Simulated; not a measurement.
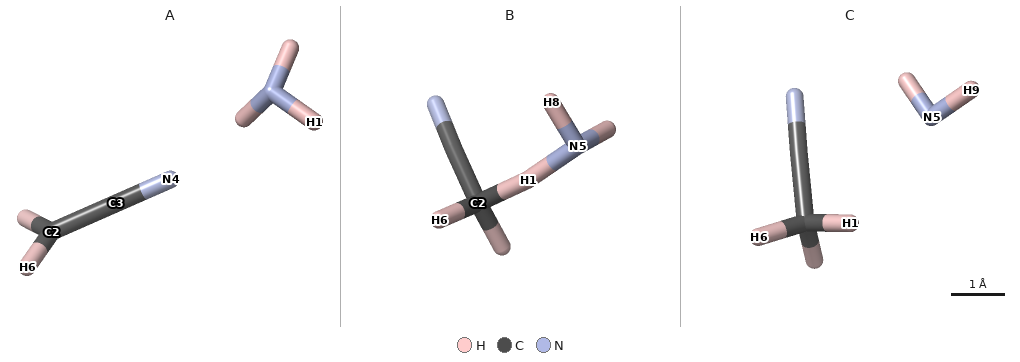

Three geometries of C$_{2}$H$_{5}$N$_{2}$ (multiplicity 2): a saddle point and the two minima that it joins, in shuffled order. The picture is a stick view, seen from a free direction. Sticks join atoms that are closer than about 1.2 times the sum of their covalent radii (a little more with hydrogen).

Stationary points at PBE0-D4/def2-TZVP, single-point energies with CCSD(T)/CBS, CCSD(T), PBE-D4 (def2-TZVPP where no basis is named). The energies are electronic, without zero-point or thermal terms, and both ends are the minima reached downhill from the saddle, with any fragments still in contact. CCSD(T)/CBS stands for a frozen-core estimate: MP2 correlation extrapolated from def2-TZVPP and def2-QZVPP, CCSD(T) minus MP2 from the smaller set.

> Which frame is the transition state, what reaction does it lead through, and what barrier is to be expected?

Frame B is the saddle point. Counted by bonded pieces, C holds C₂H₃N + NH₂ and A holds C₂H₂N + NH₃. From C over the saddle to A, a bond forms: H–N (2.62 → 1.32 → 1.01 Å). A bond breaks: C–H (1.09 → 1.28 → 6.19 Å). The saddle has one imaginary mode, 1556i cm⁻¹. With CCSD(T)/CBS the barrier is 14.9 kcal/mol from C and 24.0 kcal/mol from A, and A lies 9.1 kcal/mol below C.

```
      level  barrier from C (kcal/mol)  barrier from A (kcal/mol)  A less C (kcal/mol)
CCSD(T)/CBS                       14.9                       24.0                 −9.1
    CCSD(T)                       15.0                       23.3                 −8.3
     PBE-D4                        3.1                       16.0                −12.9
```

Against CCSD(T)/CBS, CCSD(T) comes closest on the barrier from C (+0.1 kcal/mol) and PBE-D4 misses most (−11.8 kcal/mol).

Limits of the set-up: the start holds two separate molecules, 2.6 Å apart at their closest, whose relative position is a soft coordinate.

Wall-clock times with 9 atoms in the input, where recorded: PBE-D4/def2-TZVPP (3 runs), 1.6 to 2.1 s each; PBE0-D4/def2-TZVP vibrational analysis (3 runs), 57 to 70 s each; CCSD(T)/def2-TZVPP (3 runs), 2.1 to 2.4 min each. They ran on 4 threads of Arm Neoverse V1. Launch command: `dft run in.yaml --threads 4 --pin off --events-out ev --progress --plain --max-ram 9574MiB`. Each time covers all that its run computed. The hosts were shared, and the program was a development build.
